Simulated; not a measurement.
## Work function of Cd(0001): what the settings cost and change

How thick a slab and how much vacuum does the work function of Cd(0001) need?

Calculated with an electronic-structure code; plane-wave DFT, PBE, built-in PAW.

### 1. Set-up

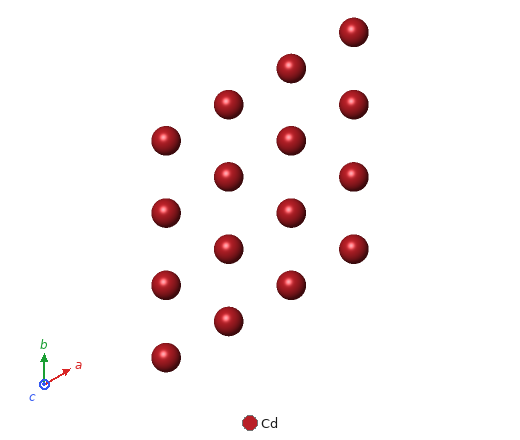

Start, viewed from above; cadmium red. 4×4×1 cells are drawn.

The cell holds 1 atom: 1 Cd. Its edges and angles: a = 2.980 Å, b = 2.980 Å, c = 18.000 Å, α = 90.0°, β = 90.0°, γ = 60.0°. Vacuum lies along c.

### 2. Run, setting 1 layer

A work function rests on the faint tail of the density, so the SCF threshold is tight. The slab grows from one layer, at fixed mesh and 18 Å of vacuum; then the vacuum is varied on one slab.

input.yaml reads:

```yaml
crystal:
  lattice:
    - [2.98, 0.0, 0.0]
    - [1.49, 2.5807557033, 0.0]
    - [0.0, 0.0, 18.0]
  atoms:
    - { symbol: Cd, position: [0.6666666667, 0.6666666667, 0.5] }
kpoints:
  mp_grid: { grid: [16, 16, 1] }
hamiltonian:
  xc: pbe
scf:
  occupations: { method: fermi_dirac, width: 0.1 }
  convergence: { dr2_threshold: 1.0e-09 }
efield:
  axis: 3
  dipole_correction: true
  ramp_position: 0.97
  ramp_width: 0.06
output:
  write_potential: true
  write_density: true
  volumetric_format: npy
  elf: true
```

The run is started by

```
> dft run input.yaml --threads 4 --pin off --max-ram 6144MiB --backend cpu --events-out ev --progress --plain --runs-dir out
```

Numbers of over 12 decimals in the logs are rounded to 6 here.

Output:

```text
Engine: dft, x86_64-unknown-linux-gnu
Pseudopotentials: kind: paw
Pseudopotential: Cd, paw, valence charge 20, recommended cutoff 420 eV (normal), Cd.paw
Functional definition: PBE
  parameter kappa = 0.804
  parameter beta = 0.066725
  exchange = pbe_x(kappa = kappa, mu = beta*pi^2/3)
  correlation = pbe_c(beta = beta)
Crystal: 1 atoms, lattice volume = 138.432 Å³
Basis set: ecut = 420 eV, 2629 PW (Γ)
Bands: 14, of which v1, the nominal top of the filled ones, is band 10 counted from 1 (9 counted from 0)
Symmetry: 12 space group operations
k-points: 30 of 256
Non-local potential: Cd, projectors of the file, l = 0: 3, l = 1: 2, l = 2: 2, l = 3: 1
PAW form: soft (Blöchl's): semilocal exchange-correlation on the pseudo side does not see the compensation charge
PAW one-centre angular grid: Cd, 590 points (default); XC on 64 Gauss nodes
Initial density: superposition of atomic densities (neutral atoms: chi_scale 0, normalization atom), corrected by the library's trained network
Initial wavefunctions: pseudopotential atomic-orbital guess
Functional: x = pbe(κ = 0.804, μ = 0.219515), c = pbe(β = 0.066725)
SCF iter   1: F=—  HF=-8254.180024 eV  |F-HF|=—  |Δ(HF+E_count)|=         —  Δρ=1.28e-3  dr2=2.88e-3  ethr=1.77e-3  p=0.000 e·Å  D=1.30e-14 V/Å  ΔV_dip=-0.00 eV  dr2_dipole=6.94e-11  V_vac-E_F(+/−)=3.75/3.75 eV  ⟨swp⟩=6.0  Hψ=2219  notcnv=0
efield: sawtooth ramp at fractional position 0.9700 (set: `efield.ramp_position`, or a place that a band, a saddle search or an elastic batch's reference lends), width 0.0600; the density the first Hamiltonian is built on has a dipole p = 0.000 e·Å; the dipole correction subtracts the counter field D = 1.30e-14 V/Å, which shifts the + side's vacuum level by -0.00 eV against the − side's; the planar-averaged density in the ramp window peaks in size at 1.5e-5 e/Å³
preconditioner: auto → LDOS  [insulator: Δε(μ)=0.266 eV  Ē_g=12.556 eV  σ=0.100 eV  W_gap=0.55  n_scr=10 (ndim 8)  ℏωp=10.9 eV  f_vac=0.754  D(μ)=0.62/eV (n_scr^D=4)  ε∞_Penn≈1.8  β→1.0]
SCF iter   2: F=—  HF=-8254.182247 eV  |F-HF|=—  |Δ(HF+E_count)|=   2.22e-3  Δρ=1.77e-3  dr2=3.13e-3  ethr=1.44e-5  p=0.000 e·Å  D=1.51e-6 V/Å  ΔV_dip=-0.00 eV  dr2_dipole=1.41e-10  V_vac-E_F(+/−)=3.73/3.73 eV  ⟨swp⟩=2.6  Hψ=1137  notcnv=0
SCF iter   3: F=—  HF=-8254.181254 eV  |F-HF|=—  |Δ(HF+E_count)|=   9.93e-4  Δρ=3.37e-4  dr2=1.59e-4  ethr=1.44e-5  p=0.000 e·Å  D=4.66e-7 V/Å  ΔV_dip=-0.00 eV  dr2_dipole=2.82e-12  V_vac-E_F(+/−)=3.73/3.73 eV  ⟨swp⟩=2.0  Hψ=752  notcnv=0
SCF iter   4: F=—  HF=-8254.181218 eV  |F-HF|=—  |Δ(HF+E_count)|=   3.54e-5  Δρ=4.04e-5  dr2=5.24e-6  ethr=7.94e-7  p=-0.000 e·Å  D=-5.10e-8 V/Å  ΔV_dip=0.00 eV  dr2_dipole=3.93e-12  V_vac-E_F(+/−)=3.72/3.72 eV  ⟨swp⟩=2.0  Hψ=601  notcnv=0
SCF iter   5: F=—  HF=-8254.181233 eV  |F-HF|=—  |Δ(HF+E_count)|=   1.41e-5  Δρ=1.18e-5  dr2=2.10e-7  ethr=2.62e-8  p=0.000 e·Å  D=1.99e-7 V/Å  ΔV_dip=-0.00 eV  dr2_dipole=3.55e-12  V_vac-E_F(+/−)=3.71/3.71 eV  ⟨swp⟩=2.1  Hψ=506  notcnv=0
SCF iter   6: F=—  HF=-8254.181242 eV  |F-HF|=—  |Δ(HF+E_count)|=   9.92e-6  Δρ=1.12e-6  dr2=1.46e-9  ethr=1.05e-9  p=-0.000 e·Å  D=-1.81e-7 V/Å  ΔV_dip=0.00 eV  dr2_dipole=5.32e-12  V_vac-E_F(+/−)=3.71/3.71 eV  ⟨swp⟩=2.1  Hψ=629  notcnv=0
SCF iter   7: F=-8254.181242 eV  HF=-8254.181242 eV  |F-HF|=4.37e-11  |Δ(HF+E_count)|=   1.98e-9  Δρ=2.36e-7  dr2=1.30e-10  ethr=5.00e-12  p=0.000 e·Å  D=2.48e-7 V/Å  ΔV_dip=-0.00 eV  dr2_dipole=9.22e-12  V_vac-E_F(+/−)=3.71/3.71 eV  ⟨swp⟩=5.0  Hψ=1423  notcnv=0
SCF 1 converged in 7 iterations: F = -8254.181242 eV  dr2 = 1.30e-10
  greatest PAW one-centre occupation: 1.000 electrons in one spin orbital (limit 2), on the Cd atom at site 0 (counted from 0), in its partial waves of l = 0
WARN: The output density's exchange-correlation potential varies sharply where the density is thin. Do not read a vacuum level from v_tot or v_xc, or from such a field of the output density. On a cell that repeats whose density bears no net charge and no dipole along the vacuum's axis use v_es (v_loc + v_h of the components); under efield.dipole_correction with no amplitude use v_es + v_field, which holds any externa [...]
SCF converged after 7 iterations
Free energy (F): -8254.181242 eV
Harris-Foulkes:  -8254.181242 eV  (|F-HF|=4.37e-11)
Internal energy: -8254.160913 eV  (E = F + TS)
E sigma→0 (E₀):  -8254.171078 eV
Entropy (-TS):   -0.020329 eV (-20.329 meV/atom)
Fermi energy:    -0.823226 eV
Dipole field:    D = -0.000005 V/Å  (p = -0.000004 e·Å, saw-weighted, corrected)
Work function:   Φ+ = 3.7096 eV   Φ− = 3.7095 eV
Levels:          The Fermi level and band energies are counted from a zero that moves with the ramp; work functions are not
--- Per-component energies (eV) ---
  E_band       = -699.370969
  E_kinetic    = 504.239543
  E_local      = -14561.022109  (includes V_loc(G=0)·N_el)
  E_nonlocal   = 31.851787
  E_hartree    = 7042.533449
  E_xc         = -176.420806
  E_vxc        = -221.144100  (∫ρ·V_xc dr)
  E_paw        = -4082.029719  (= ΣΔE_a)
  E_vpaw       = -538.362480  (= ΣTr[D̂ρ^β])
  E_aug_tail   = 0.000014  (compensation charges beyond the density's cutoff)
  E_efield     = 0.000000  (sawtooth field / dipole correction)
  E_vefield    = 0.000000  (∫n·V_field dr)
  E_ewald      = 2986.686928
  E_smearing   = -0.020329  (= −TS)
  E_closure    = 0.000000  (closes the sum)
  Σ components = -8254.181242   (vs F -8254.181242, Δ=0.00e0)
--- Band table (eV; the first three rows and the last of 30) ---
  k-point 0: bands = [... 6 lower, -9.7783, -9.1946, -9.1946, -7.0752, -1.4283, 2.1816, 2.8937, 3.2166]
  k-point 1: bands = [... 6 lower, -9.7431, -9.2289, -9.2005, -7.0005, -1.3134, 2.2673, 2.9844, 3.3034]
  k-point 2: bands = [... 6 lower, -9.6417, -9.3234, -9.2171, -6.7665, -0.9759, 2.5246, 3.2561, 3.5637]
  k-point 29: bands = [... 6 lower, -9.6560, -9.4985, -9.3070, 0.4030, 1.8058, 2.2204, 5.2260, 7.4723]
```

It took 2.3 s on 4 threads of Intel Xeon 6975P-C (Granite Rapids), shared host; peak memory 0.48 GiB.

Numbers from this step:

| Property | Result |
| --- | --- |
| energy at zero smearing | -8254.1711 eV |
| work function, upper face | 3.710 eV |

Running mean over 2.81 Å of the planar mean; the ramp of the sawtooth is left out. The electron's electrostatic potential energy less the Fermi level by z:

```
z (Å)  electron's electrostatic potential energy less the Fermi level (eV)
    3                                                                 3.71
    4                                                                 3.71
    5                                                                 3.69
    6                                                                 3.56
    7                                                                 2.12
    8                                                                -2.54
    9                                                                -4.45
   10                                                                -2.54
   11                                                                 2.12
   12                                                                 3.56
   13                                                                 3.69
   14                                                                 3.71
   15                                                                 3.71
```

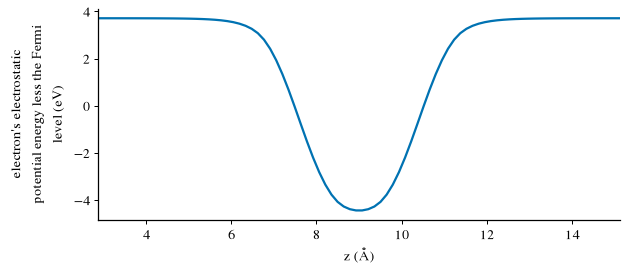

Electron's electrostatic potential energy less the Fermi level, plotted against z.

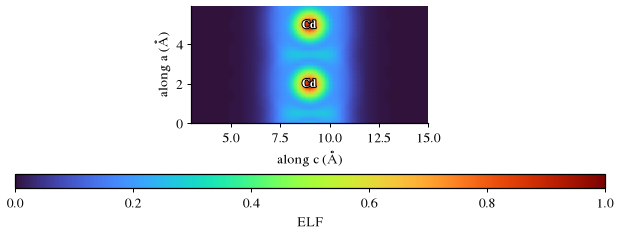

ELF in the ca plane at fractional y = 0.667, with atoms of Cd within 0.2 Å of it. It is the smooth field of the valence electrons, not physical close to the nuclei. The far vacuum is left out of the map.

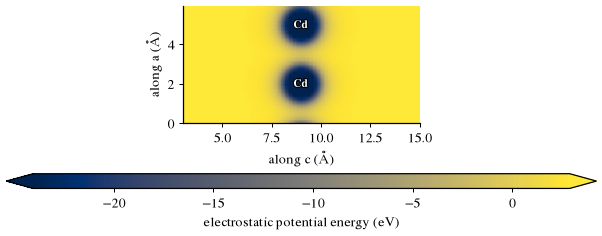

Electrostatic potential energy in the ca plane at fractional y = 0.667, with atoms of Cd within 0.2 Å of it. With pseudopotentials it is smooth inside the atoms' cores, unlike the true potential. The far vacuum is left out of the map.

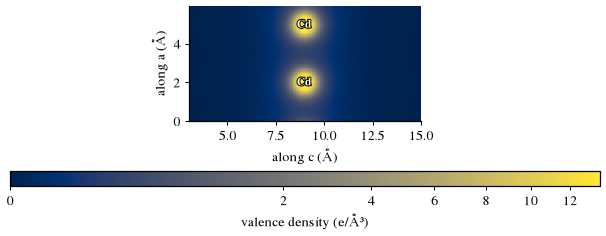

Valence density in the ca plane at fractional y = 0.667, with atoms of Cd within 0.2 Å of it. It is the smooth field of the valence electrons, not physical close to the nuclei. The colour scale is stretched toward low values. The far vacuum is left out of the map.

The work function is 3.710 eV.

### 3. Slab, 2 atoms

System of this step: Cd(0001). The cell holds 2 atoms: 2 Cd. Cell: a = 2.980 Å, b = 2.980 Å, c = 20.810 Å, α = 90.0°, β = 90.0°, γ = 60.0°. Vacuum lies along c.

input.yaml, the sections that differ from step 2:

```yaml
crystal:
  lattice:
    - [2.98, 0.0, 0.0]
    - [1.49, 2.5807557033, 0.0]
    - [0.0, 0.0, 20.81014]
  atoms:
    - { symbol: Cd, position: [0.6666666667, 0.6666666667, 0.432481473] }
    - { symbol: Cd, position: [0.0, 0.0, 0.567518527] }
output:
  write_potential: true
  write_density: true
  volumetric_format: npy
# kpoints, hamiltonian, scf, efield: as in step 2
```

Output:

```text
[...]
Crystal: 2 atoms, lattice volume = 160.044 Å³
Basis set: ecut = 420 eV, 3033 PW (Γ)
Bands: 24, of which v1, the nominal top of the filled ones, is band 20 counted from 1 (19 counted from 0)
Symmetry: 6 space group operations
k-points: 30 of 256 (time reversal used)
[...]
k-point 0: bands = [... 16 lower, -7.3252, -7.3252, -6.7608, -4.0708, -0.2646, 3.5134, 4.6784, 5.5050]
  k-point 1: bands = [... 16 lower, -7.3877, -7.3276, -6.6543, -3.9944, -0.1387, 3.5993, 4.7672, 5.5951]
  k-point 2: bands = [... 16 lower, -7.4837, -7.3353, -6.3628, -3.7604, 0.2289, 3.8566, 5.0336, 5.8643]
  k-point 29: bands = [... 16 lower, -7.4394, -7.3636, 1.0711, 2.4844, 2.8623, 3.1842, 4.6641, 4.8571]
[key lines of the parts left out:]
SCF converged after 8 iterations
Free energy (F): -16508.680043 eV
Fermi energy:    1.075807 eV
Dipole field:    D = 0.000001 V/Å  (p = 0.000001 e·Å, saw-weighted, corrected)
Work function:   Φ+ = 3.9628 eV   Φ− = 3.9628 eV
```

Wall time 4.8 s (4 threads); peak memory 0.49 GiB; 13 s of CPU time.

The work function is 3.963 eV, +0.253 eV from the run “1 layer”, at 1.9 times its CPU time.

### 4. Run, 3 atoms

System of this step: Cd(0001). The cell holds 3 atoms: 3 Cd. Cell: a = 2.980 Å, b = 2.980 Å, c = 23.620 Å, α = 90.0°, β = 90.0°, γ = 60.0°. Vacuum lies along c.

input.yaml, the sections that differ from step 3:

```yaml
crystal:
  lattice:
    - [2.98, 0.0, 0.0]
    - [1.49, 2.5807557033, 0.0]
    - [0.0, 0.0, 23.62028]
  atoms:
    - { symbol: Cd, position: [0.0, 0.0, 0.381028506] }
    - { symbol: Cd, position: [0.6666666667, 0.6666666667, 0.5] }
    - { symbol: Cd, position: [0.0, 0.0, 0.618971494] }
# kpoints, hamiltonian, scf, efield, output: as in step 3
```

Output:

```text
[...]
Crystal: 3 atoms, lattice volume = 181.655 Å³
Basis set: ecut = 420 eV, 3463 PW (Γ)
Bands: 36, of which v1, the nominal top of the filled ones, is band 30 counted from 1 (29 counted from 0)
Symmetry: 6 space group operations
k-points: 30 of 256 (time reversal used)
[...]
k-point 1: bands = [... 26 lower, -5.6656, -5.4457, -4.0146, -1.7964, 1.0976, 4.1628, 6.1514, 6.5578, ... 2 higher]
  k-point 2: bands = [... 26 lower, -5.6711, -5.1565, -3.7248, -1.5615, 1.4782, 4.4417, 6.4117, 6.8269, ... 2 higher]
  k-point 29: bands = [... 26 lower, -5.7001, 2.3324, 3.5439, 3.7437, 4.1376, 4.9856, 5.2773, 5.3536, ... 2 higher]
[key lines of the parts left out:]
SCF converged after 9 iterations
Free energy (F): -24763.161757 eV
Fermi energy:    2.628760 eV
Dipole field:    D = -0.000000 V/Å  (p = -0.000000 e·Å, saw-weighted, corrected)
Work function:   Φ+ = 3.9860 eV   Φ− = 3.9860 eV
```

The job ended after 9.7 s (4 threads; peak memory 0.59 GiB; 24 s of CPU time).

The work function is 3.986 eV, +0.023 eV from the run “2 layers”, at 1.9 times its CPU time.

### 5. Slab, 4 atoms

System of this step: Cd(0001). The cell holds 4 atoms: 4 Cd. Its edges and angles: a = 2.980 Å, b = 2.980 Å, c = 26.430 Å, α = 90.0°, β = 90.0°, γ = 60.0°. Vacuum lies along c.

input.yaml, the sections that differ from step 4:

```yaml
crystal:
  lattice:
    - [2.98, 0.0, 0.0]
    - [1.49, 2.5807557033, 0.0]
    - [0.0, 0.0, 26.43042]
  atoms:
    - { symbol: Cd, position: [0.6666666667, 0.6666666667, 0.3405167228] }
    - { symbol: Cd, position: [0.0, 0.0, 0.4468389076] }
    - { symbol: Cd, position: [0.6666666667, 0.6666666667, 0.5531610924] }
    - { symbol: Cd, position: [0.0, 0.0, 0.6594832772] }
# kpoints, hamiltonian, scf, efield, output: as in step 4
```

Output:

```text
[...]
Crystal: 4 atoms, lattice volume = 203.267 Å³
Basis set: ecut = 420 eV, 3869 PW (Γ)
Bands: 48, of which v1, the nominal top of the filled ones, is band 40 counted from 1 (39 counted from 0)
Symmetry: 6 space group operations
k-points: 30 of 256 (time reversal used)
[...]
k-point 1: bands = [... 36 lower, -4.3179, -3.4646, -2.0453, -0.1729, 2.1457, 4.6243, 6.8344, 7.7681, ... 4 higher]
  k-point 2: bands = [... 36 lower, -4.0449, -3.1622, -1.7574, 0.0629, 2.5338, 4.9192, 7.0954, 8.0364, ... 4 higher]
  k-point 29: bands = [... 36 lower, 3.4782, 4.2131, 4.8923, 5.2645, 5.3532, 5.7160, 6.0457, 6.7537, ... 4 higher]
[key lines of the parts left out:]
SCF converged after 9 iterations
Free energy (F): -33017.608847 eV
Fermi energy:    4.080924 eV
Dipole field:    D = 0.000002 V/Å  (p = 0.000002 e·Å, saw-weighted, corrected)
Work function:   Φ+ = 3.7653 eV   Φ− = 3.7654 eV
```

It took 12 s on 4 threads; peak memory 0.66 GiB.

The work function is 3.765 eV, -0.221 eV from the run “3 layers”, at 1.4 times its CPU time.

### 6. Run, 5 atoms

System of this step: Cd(0001). The cell holds 5 atoms: 5 Cd. Its edges and angles: a = 2.980 Å, b = 2.980 Å, c = 29.241 Å, α = 90.0°, β = 90.0°, γ = 60.0°. Vacuum lies along c.

input.yaml, the sections that differ from step 5:

```yaml
crystal:
  lattice:
    - [2.98, 0.0, 0.0]
    - [1.49, 2.5807557033, 0.0]
    - [0.0, 0.0, 29.24056]
  atoms:
    - { symbol: Cd, position: [0.0, 0.0, 0.3077916428] }
    - { symbol: Cd, position: [0.6666666667, 0.6666666667, 0.4038958214] }
    - { symbol: Cd, position: [0.0, 0.0, 0.5] }
    - { symbol: Cd, position: [0.6666666667, 0.6666666667, 0.5961041786] }
    - { symbol: Cd, position: [0.0, 0.0, 0.6922083572] }
# kpoints, hamiltonian, scf, efield, output: as in step 5
```

Output:

```text
[...]
Crystal: 5 atoms, lattice volume = 224.879 Å³
Basis set: ecut = 420 eV, 4285 PW (Γ)
Bands: 60, of which v1, the nominal top of the filled ones, is band 50 counted from 1 (49 counted from 0)
Symmetry: 6 space group operations
k-points: 30 of 256 (time reversal used)
[...]
k-point 0: bands = [... 46 lower, -2.9424, -1.9730, -0.6540, 0.9784, 2.8607, 4.9472, 7.0238, 8.3296, ... 6 higher]
  k-point 1: bands = [... 46 lower, -2.8277, -1.8663, -0.5555, 1.0568, 2.9959, 5.0500, 7.1152, 8.4178, ... 6 higher]
  k-point 2: bands = [... 46 lower, -2.5250, -1.5639, -0.2691, 1.2926, 3.3887, 5.3557, 7.3872, 8.6817, ... 6 higher]
  k-point 29: bands = [... 46 lower, 4.9090, 5.6817, 5.8431, 6.1984, 6.2885, 6.7362, 6.8736, 7.1722, ... 6 higher]
[key lines of the parts left out:]
SCF converged after 9 iterations
Free energy (F): -41272.052533 eV
Fermi energy:    5.125794 eV
Dipole field:    D = 0.000000 V/Å  (p = 0.000000 e·Å, saw-weighted, corrected)
Work function:   Φ+ = 3.7444 eV   Φ− = 3.7444 eV
```

Elapsed: 16 s, on 4 threads; peak memory 0.82 GiB.

The work function is 3.744 eV, -0.021 eV from the run “4 layers”, at 1.4 times its CPU time.

### 7. Run, 6 atoms

System of this step: Cd(0001). The cell holds 6 atoms: 6 Cd. Its edges and angles: a = 2.980 Å, b = 2.980 Å, c = 32.051 Å, α = 90.0°, β = 90.0°, γ = 60.0°. Vacuum lies along c.

input.yaml, the sections that differ from step 6:

```yaml
crystal:
  lattice:
    - [2.98, 0.0, 0.0]
    - [1.49, 2.5807557033, 0.0]
    - [0.0, 0.0, 32.0507]
  atoms:
    - { symbol: Cd, position: [0.6666666667, 0.6666666667, 0.2808050994] }
    - { symbol: Cd, position: [0.0, 0.0, 0.3684830597] }
    - { symbol: Cd, position: [0.6666666667, 0.6666666667, 0.4561610199] }
    - { symbol: Cd, position: [0.0, 0.0, 0.5438389801] }
    - { symbol: Cd, position: [0.6666666667, 0.6666666667, 0.6315169403] }
    - { symbol: Cd, position: [0.0, 0.0, 0.7191949006] }
# kpoints, hamiltonian, scf, efield, output: as in step 6
```

Output:

```text
[...]
Crystal: 6 atoms, lattice volume = 246.491 Å³
Basis set: ecut = 420 eV, 4715 PW (Γ)
Bands: 72, of which v1, the nominal top of the filled ones, is band 60 counted from 1 (59 counted from 0)
Symmetry: 6 space group operations
k-points: 30 of 256 (time reversal used)
[...]
k-point 0: bands = [... 56 lower, -1.6531, -0.6818, 0.5254, 1.9546, 3.5664, 5.3435, 7.1832, 8.7744, ... 8 higher]
  k-point 1: bands = [... 56 lower, -1.5415, -0.5763, 0.6236, 2.0330, 3.7026, 5.4488, 7.2783, 8.8628, ... 8 higher]
  k-point 2: bands = [... 56 lower, -1.2339, -0.2748, 0.9086, 2.2677, 4.0981, 5.7624, 7.5615, 9.1268, ... 8 higher]
  k-point 29: bands = [... 56 lower, 6.1170, 6.5589, 6.9161, 6.9339, 6.9592, 7.3620, 7.6031, 7.9314, ... 8 higher]
[key lines of the parts left out:]
SCF converged after 8 iterations
Free energy (F): -49526.506246 eV
Fermi energy:    5.888406 eV
Dipole field:    D = 0.000000 V/Å  (p = 0.000000 e·Å, saw-weighted, corrected)
Work function:   Φ+ = 3.8478 eV   Φ− = 3.8478 eV
```

Wall time 20 s (4 threads); peak memory 0.98 GiB; 66 s of CPU time.

The work function is 3.848 eV, +0.103 eV from the run “5 layers”, at 1.4 times its CPU time.

### 8. Slab, 8 atoms

System of this step: Cd(0001). The cell holds 8 atoms: 8 Cd. Its edges and angles: a = 2.980 Å, b = 2.980 Å, c = 37.671 Å, α = 90.0°, β = 90.0°, γ = 60.0°. Vacuum lies along c.

input.yaml, the sections that differ from step 7:

```yaml
crystal:
  lattice:
    - [2.98, 0.0, 0.0]
    - [1.49, 2.5807557033, 0.0]
    - [0.0, 0.0, 37.67098]
  atoms:
    - { symbol: Cd, position: [0.6666666667, 0.6666666667, 0.2389106947] }
    - { symbol: Cd, position: [0.0, 0.0, 0.313507639] }
    - { symbol: Cd, position: [0.6666666667, 0.6666666667, 0.3881045834] }
    - { symbol: Cd, position: [0.0, 0.0, 0.4627015278] }
    - { symbol: Cd, position: [0.6666666667, 0.6666666667, 0.5372984722] }
    - { symbol: Cd, position: [0.0, 0.0, 0.6118954166] }
    - { symbol: Cd, position: [0.6666666667, 0.6666666667, 0.686492361] }
    - { symbol: Cd, position: [0.0, 0.0, 0.7610893053] }
# kpoints, hamiltonian, scf, efield, output: as in step 7
```

Output:

```text
[...]
Crystal: 8 atoms, lattice volume = 289.714 Å³
Basis set: ecut = 420 eV, 5513 PW (Γ)
Bands: 96, of which v1, the nominal top of the filled ones, is band 80 counted from 1 (79 counted from 0)
Symmetry: 6 space group operations
k-points: 30 of 256 (time reversal used)
[...]
k-point 0: bands = [... 76 lower, 0.4413, 1.3148, 2.3327, 3.4749, 4.7247, 6.0868, 7.5209, 8.9641, ... 12 higher]
  k-point 1: bands = [... 76 lower, 0.5498, 1.4189, 2.4302, 3.5534, 4.8623, 6.1952, 7.6207, 9.0579, ... 12 higher]
  k-point 2: bands = [... 76 lower, 0.8574, 1.7181, 2.7130, 3.7871, 5.2618, 6.5187, 7.9177, 9.3368, ... 12 higher]
  k-point 29: bands = [... 76 lower, 7.8256, 7.9842, 8.1359, 8.2096, 8.3593, 8.4617, 8.8352, 8.9112, ... 12 higher]
[key lines of the parts left out:]
SCF converged after 8 iterations
Free energy (F): -66035.404532 eV
Fermi energy:    7.194761 eV
Dipole field:    D = 0.000000 V/Å  (p = 0.000001 e·Å, saw-weighted, corrected)
Work function:   Φ+ = 3.8375 eV   Φ− = 3.8375 eV
```

The job ended after 35 s (4 threads; peak memory 1.4 GiB; 1.9 min of CPU time).

The work function is 3.837 eV, -0.010 eV from the run “6 layers”, at 1.7 times its CPU time.

(Part 1 of 2 ends here.)

[Logs are printed without paths, hosts, clocks, repeated set-up lines and the standing remarks that a program may print on its own settings, such as how far it seeks lower states.]

[Hosts, paths, dates, database ids (printed as entryN), source tags and the programs' standing remarks are cut or masked in the printed files.]

[Maps of the electrostatic potential energy from the program leave out the sawtooth potential of an applied field or a dipole correction, so their vacuum need not be flat; planar profiles and work functions include it.]
